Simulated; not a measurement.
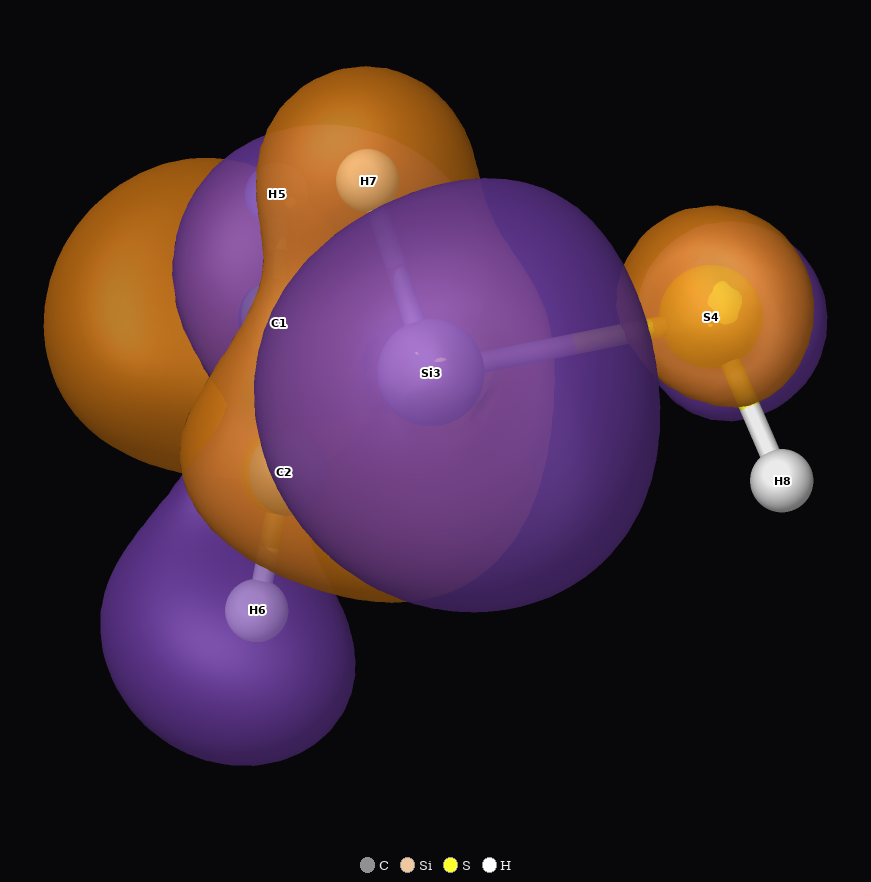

Figure 1: C2H4SSi. One frontier orbital at ±0.06 Å⁻³ᐟ² (orange and purple are the two phases), seen at a tilt.

Computed with RKS PBE0-D4/6-31G.

Input

```
crystal:
  periodic: [false, false, false]
  atoms:
    - { symbol: C, position_ang: [0.10834, 1.73741, -1.61898] }
    - { symbol: C, position_ang: [0.19693, 0.94977, -0.71514] }
    - { symbol: Si, position_ang: [0.30066, -0.26784, 0.66117] }
    - { symbol: S, position_ang: [-1.19832, -1.75482, 0.19827] }
    - { symbol: H, position_ang: [0.02845, 2.41793, -2.41745] }
    - { symbol: H, position_ang: [1.02879, 1.16589, -0.04476] }
    - { symbol: H, position_ang: [1.60058, -0.931, 0.68445] }
    - { symbol: H, position_ang: [-0.97871, -2.49991, 1.27278] }
basis:
  gaussian: { orbitals: "6-31G" }
hamiltonian:
  xc: pbe0
  dispersion: d4
relax:
  f_tol: 0.02
  max_steps: 50
output:
  orbitals: {}
```

Run with:

```sh
dft run input.yaml --threads 1 --pin off --max-ram 2048MiB --backend cpu --events-out ev --progress --plain --runs-dir out
```

The fields are those of the relaxed geometry.

Q: Which orbital is it: HOMO or LUMO?

A: The LUMO, at −1.72 eV. By Hirshfeld shares it lies mainly on Si3 (about 35 %), C1 (about 35 %) and C2 (about 15 %).

The PBE0-D4/6-31G relaxation behind this (8 atoms in its input) took 39 s of wall time on one thread of Intel Xeon 6975P-C (Granite Rapids). The host was shared, so the time is rough. The program was a development build.
